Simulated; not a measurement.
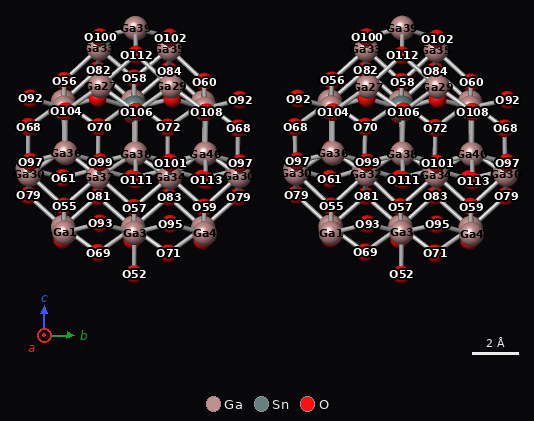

Two geometries of a defect cell of composition Ga47SnO72 (cell charge −1), drawn at one scale. One is the start of a relaxation, the other its converged end. The picture is a ball-and-stick view of the atoms within 5.8 Å of the atom that moves most (axes of the cell of the calculation (origin shifted)), seen from a free direction.

Theory: DFT, PBEsol, PAW, plane waves. Settings: plane-wave cutoff 420 eV; k-point mesh 1 × 1 × 1; mesh shifted by (0.25, 0.25, 0.25); no spin polarisation; atoms relaxed in a fixed cell; force threshold 0.03 eV/Å; at most 80 steps.

Question: Which of the two is the end point?

Answer: The left one is the relaxed one. Over 6 geometry steps the energy falls by 2.206 eV per cell of the calculation. Largest force component: 4.1 eV/Å at the start, 0.017 eV/Å at the end. The atom that moves furthest is an O atom (0.20 Å roughly along [−2 −1 −3]). By element the largest moves are O 0.20 Å, Ga 0.13 Å, Sn 0.04 Å. The cell stays as it was. Some distances before and after: O–Sn 1.815 → 2.002 Å, O–Sn 1.879 → 2.041 Å, O–Sn 1.869 → 2.014 Å, Ga–O 2.110 → 2.018 Å. Bond angles that change, for instance: Ga–O–Sn 115.7° → 109.4°, Ga–O–Ga 124.6° → 130.8°, Ga–O–Sn 111.1° → 105.2°. The run took 8.3 s on 1 × NVIDIA GB200 with 8 threads of Arm Neoverse-V2, peak memory 2.2 GiB.

Limits of the set-up: the cell is charged, on a uniform background, and energies carry no finite-size correction.
